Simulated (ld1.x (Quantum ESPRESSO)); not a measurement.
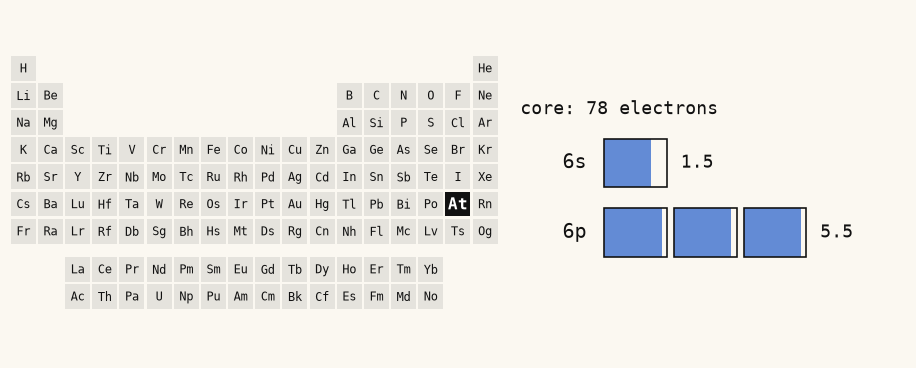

Left, the place of astatine in the periodic table; right, the valence shells of the reference configuration: a box for each of the 2l + 1 orbitals, shaded by the share of the shell that is filled, with the electron count at the right.

Pseudopotential generation for At

- system: astatine (At, Z = 85), core [Xe] 4f14 5d10, reference valence 6s1.5 6p5.5, valence charge 7.
- method: PAW potential, PBE, fully relativistic, made with ld1.x (Quantum ESPRESSO) 7.5

Input:
```
 &input
   title='At', zed=85., rel=2, dft='PBE', iswitch=3,
   config='[Xe] 4f14 5d10 6s1.5 6p5.5 6d-2', rel_dist='average',
   nld=5, rlderiv=2.65, eminld=-3.0, emaxld=5.0, deld=0.02
 /
 &inputp
   pseudotype=3, lpaw=.true., tm=.true., lloc=-1, rcloc=1.85,
   nlcc=.false.,
   which_augfun='PSQ', rmatch_augfun=1.85,
   file_pseudopw='At.UPF', file_wfcaegen='ae.wfc', file_wfcncgen='nc.wfc', file_beta='beta', file_chi='chi', file_wfcusgen='us.wfc'
 /
5
6S  1  0   1.50   0.00  1.75  1.85  0.0
6S  1  0   0.00  -1.10  1.75  1.85  0.0
6P  2  1   5.50   0.00  1.65  2.25  0.0
6P  2  1   0.00  -0.15  1.65  2.25  0.0
6D  3  2  -2.00   0.40  2.15  2.45  0.0
 &test
   configts(1)='6s1.5 6p5.5'
 /
```

Run as:
```bash
ld1.x < At.in > At.out
```

Output:
```
     Program LD1 v.7.5

     !!!!!!!!!!!!!!!!!!! WARNING !!!!!!!!!!!!!!!!!!!!!!!
     Message from routine ld1_readin:
     US requires at least two energies per channel 6D
     !!!!!!!!!!!!!!!!!!!!!!!!!!!!!!!!!!!!!!!!!!!!!!!!!!!

     !!!!!!!!!!!!!!!!!!! WARNING !!!!!!!!!!!!!!!!!!!!!!!
     Message from routine ld1_readin:
     US requires at least two energies per channel 6D
     !!!!!!!!!!!!!!!!!!!!!!!!!!!!!!!!!!!!!!!!!!!!!!!!!!!
     --------------------------- All-electron run ----------------------------

     At
     dirac relativistic calculation

     atomic number is 85.00
     dft =PBE   lsd =0 sic =0 latt =0  beta=0.20 tr2=1.0E-14
     Exchange-correlation= PBE
                           (   1   4   3   4   0   0   0)
     mesh =1285 r(mesh) = 100.21809 a.u. xmin = -7.00 dx = 0.01250
     1 Ry =  13.60569312 eV, c = 137.03599908

     n l j   nl                  e(Ry)          e(Ha)          e(eV)
     Spin orbit split results
     1 0 0.5 1S 1( 2.00)     -7038.1667     -3519.0834    -95759.1369
     2 0 0.5 2S 1( 2.00)     -1274.7243      -637.3622    -17343.5083
     2 1 0.5 2P 1( 2.00)     -1225.5952      -612.7976    -16675.0720
     2 1 1.5 2P 1( 4.00)     -1034.4423      -517.2211    -14074.3040
     3 0 0.5 3S 1( 2.00)      -310.9971      -155.4985     -4231.3309
     3 1 0.5 3P 1( 2.00)      -288.8057      -144.4028     -3929.4012
     3 1 1.5 3P 1( 4.00)      -245.7120      -122.8560     -3343.0818
     4 0 0.5 4S 1( 2.00)       -73.2787       -36.6393      -997.0069
     4 1 0.5 4P 1( 2.00)       -63.5513       -31.7756      -864.6594
     4 1 1.5 4P 1( 4.00)       -52.7899       -26.3949      -718.2426
     3 2 1.5 3D 1( 4.00)      -209.7061      -104.8530     -2853.1962
     3 2 2.5 3D 1( 6.00)      -200.6481      -100.3240     -2729.9563
     5 0 0.5 5S 1( 2.00)       -13.7108        -6.8554      -186.5446
     5 1 0.5 5P 1( 2.00)       -10.2398        -5.1199      -139.3198
     5 1 1.5 5P 1( 4.00)        -8.0483        -4.0241      -109.5026
     4 2 1.5 4D 1( 4.00)       -37.0593       -18.5297      -504.2179
     4 2 2.5 4D 1( 6.00)       -35.0534       -17.5267      -476.9260
     4 3 2.5 4F 1( 6.00)       -14.5573        -7.2787      -198.0622
     4 3 3.5 4F 1( 8.00)       -14.0801        -7.0400      -191.5689
     5 2 1.5 5D 1( 4.00)        -3.1211        -1.5606       -42.4651
     5 2 2.5 5D 1( 6.00)        -2.8328        -1.4164       -38.5427
     6 0 0.5 6S 1( 1.50)        -1.4482        -0.7241       -19.7042
     6 1 0.5 6P 1( 1.83)        -0.6775        -0.3388        -9.2180
     6 1 1.5 6P 1( 3.67)        -0.4542        -0.2271        -6.1804
     Averaged results
     1 0     1S 1( 2.00)     -7038.1667     -3519.0834    -95759.1369
     2 0     2S 1( 2.00)     -1274.7243      -637.3622    -17343.5083
     2 1     2P 1( 6.00)     -1098.1599      -549.0800    -14941.2267
     3 0     3S 1( 2.00)      -310.9971      -155.4985     -4231.3309
     3 1     3P 1( 6.00)      -260.0765      -130.0383     -3538.5216
     4 0     4S 1( 2.00)       -73.2787       -36.6393      -997.0069
     4 1     4P 1( 6.00)       -56.3770       -28.1885      -767.0482
     3 2     3D 1(10.00)      -204.2713      -102.1356     -2779.2523
     5 0     5S 1( 2.00)       -13.7108        -6.8554      -186.5446
     5 1     5P 1( 6.00)        -8.7788        -4.3894      -119.4417
     4 2     4D 1(10.00)       -35.8558       -17.9279      -487.8427
     4 3     4F 1(14.00)       -14.2846        -7.1423      -194.3518
     5 2     5D 1(10.00)        -2.9482        -1.4741       -40.1117
     6 0     6S 1( 1.50)        -1.4482        -0.7241       -19.7042
     6 1     6P 1( 5.50)        -0.5287        -0.2643        -7.1929

     final scf error:  3.9E-15 reached in  29 iterations

     Etot =  -45854.835233 Ry,  -22927.417616 Ha, -623886.816384 eV

     Ekin =   54162.924791 Ry,   27081.462396 Ha,  736924.133355 eV
     Encl = -116700.135030 Ry,  -58350.067515 Ha,-1587786.224627 eV
     Eh   =   17513.727065 Ry,    8756.863533 Ha,  238286.395889 eV
     Exc  =    -831.352060 Ry,    -415.676030 Ha,  -11311.121000 eV

     normalization and overlap integrals

     s(1S/1S) =  1.000000  <r> =   0.0153  <r2> =    0.0003  r(max) =   0.0093
     s(2S/2S) =  1.000000  <r> =   0.0636  <r2> =    0.0049  r(max) =   0.0541
     s(2P/2P) =  1.000000  <r> =   0.0520  <r2> =    0.0034  r(max) =   0.0400
     s(2P/2P) =  1.000000  <r> =   0.0613  <r2> =    0.0046  r(max) =   0.0477
     s(3S/3S) =  1.000000  <r> =   0.1652  <r2> =    0.0314  r(max) =   0.1526
     s(3P/3P) =  1.000000  <r> =   0.1559  <r2> =    0.0284  r(max) =   0.1433
     s(3P/3P) =  1.000000  <r> =   0.1728  <r2> =    0.0347  r(max) =   0.1584
     s(4S/4S) =  1.000000  <r> =   0.3630  <r2> =    0.1489  r(max) =   0.3438
     s(4P/4P) =  1.000000  <r> =   0.3632  <r2> =    0.1503  r(max) =   0.3395
     s(4P/4P) =  1.000000  <r> =   0.3983  <r2> =    0.1803  r(max) =   0.3753
     s(3D/3D) =  1.000000  <r> =   0.1498  <r2> =    0.0263  r(max) =   0.1234
     s(3D/3D) =  1.000000  <r> =   0.1549  <r2> =    0.0280  r(max) =   0.1281
     s(5S/5S) =  1.000000  <r> =   0.7893  <r2> =    0.6973  r(max) =   0.7370
     s(5P/5P) =  1.000000  <r> =   0.8348  <r2> =    0.7841  r(max) =   0.7652
     s(5P/5P) =  1.000000  <r> =   0.9203  <r2> =    0.9532  r(max) =   0.8456
     s(4D/4D) =  1.000000  <r> =   0.4000  <r2> =    0.1847  r(max) =   0.3614
     s(4D/4D) =  1.000000  <r> =   0.4110  <r2> =    0.1948  r(max) =   0.3706
     s(4F/4F) =  1.000000  <r> =   0.4149  <r2> =    0.2044  r(max) =   0.3270
     s(4F/4F) =  1.000000  <r> =   0.4208  <r2> =    0.2102  r(max) =   0.3312
     s(5D/5D) =  1.000000  <r> =   1.1012  <r2> =    1.3918  r(max) =   0.9463
     s(5D/5D) =  1.000000  <r> =   1.1381  <r2> =    1.4883  r(max) =   0.9825
     s(6S/6S) =  1.000000  <r> =   1.9494  <r2> =    4.2836  r(max) =   1.7029
     s(6P/6P) =  1.000000  <r> =   2.3549  <r2> =    6.3493  r(max) =   1.9785
     s(6P/6P) =  1.000000  <r> =   2.7262  <r2> =    8.5581  r(max) =   2.2420

     ------------------------ End of All-electron run ------------------------

     --------------------- Generating PAW atomic setup --------------------

      Generating local potential from pseudized AE potential:
      Matching radius rcloc =   1.8500

      Local pseudo, rcloc= 1.836 Estimated cut-off energy=     7.46 Ry

      Computing core charge for PAW:

       r > 1.56 : true rho core
       r < 1.56 : rho core = a sin(br)/r    a=   7.38  b=   1.72

      Integrated core pseudo-charge :   8.65

     Fully relativistic calculation: |psi|^2

     Wfc 6S LC norm =  0.99984845 SC norm =  0.00015025 missing  0.00000130
     Speed at rcutus      1.004 a.u.,  v/c =  0.007329,  (v/c)^2 =  0.00005372

     Wfc 6P LC norm =  0.99989861 SC norm =  0.00010099 missing  0.00000040
     Speed at rcutus      0.739 a.u.,  v/c =  0.005396,  (v/c)^2 =  0.00002911

     Wfc 6P LC norm =  0.99992559 SC norm =  0.00007012 missing  0.00000429
     Speed at rcutus      0.777 a.u.,  v/c =  0.005673,  (v/c)^2 =  0.00003218
      Wfc-us  6S rcutus= 1.836  Estimated cut-off energy=    13.64 Ry
      Wfc-us  6S rcutus= 1.836  Estimated cut-off energy=    14.16 Ry
      Wfc-us  6P rcutus= 2.242  Estimated cut-off energy=    15.36 Ry
      Wfc-us  6P rcutus= 2.242  Estimated cut-off energy=    14.88 Ry
      Wfc-us  6P rcutus= 2.242  Estimated cut-off energy=    16.42 Ry
      Wfc-us  6P rcutus= 2.242  Estimated cut-off energy=    15.33 Ry
      Wfc-us  6D rcutus= 2.478  Estimated cut-off energy=    17.19 Ry
      Wfc-us  6D rcutus= 2.478  Estimated cut-off energy=    17.06 Ry

     Required augmentation: PSQ   radius:    1.850000

     Q pseudized with Bessel functions
     Expected ecutrho=     112.0811 due to l1=  2   l2=  2

 %%%%%%%%%%%%%%%%%%%%%%%%%%%%%%%%%%%%%%%%%%%%%%%%%%%%%%%%%%%%%%%%%%%%%%%%%%%%%%
     Error in routine new_paw_hamiltonian (1):
     negative rho
 %%%%%%%%%%%%%%%%%%%%%%%%%%%%%%%%%%%%%%%%%%%%%%%%%%%%%%%%%%%%%%%%%%%%%%%%%%%%%%

     stopping ...
```

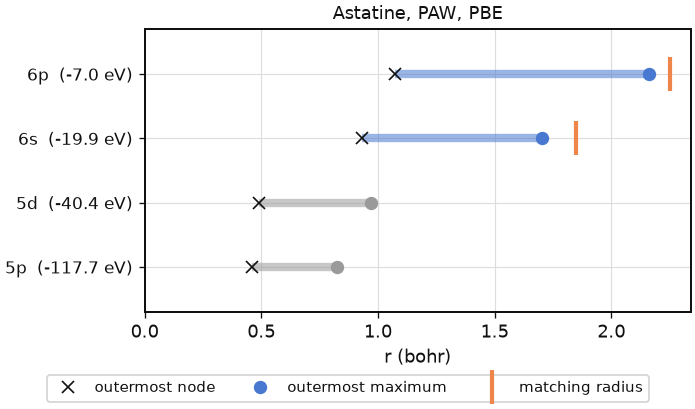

Outer shells of the all-electron reference atom: each bar runs from the outermost node (or the nucleus) to the outermost maximum of u(r); the tick is the radius chosen for the pseudo-wave. Shells without a tick have no pseudo-wave of their own. Levels, nodes and maxima are from ld1.x, scalar-relativistic.

- Radii against the shells: 6s: 1.85 bohr, outside the maximum; 6p: 2.25 bohr, outside the maximum.

What the run reported:

- outcome: ended with an error
- hardware: 1 CPU thread, shared host

Diagnosis:

The generator stopped with the message “new_paw_hamiltonian: negative rho”. In words: the spherical valence density built from the smooth waves and the augmentation charge turned negative at some radius.

Run time: the run behind this lasted 0.19 s of wall time on one thread (processor not recorded).
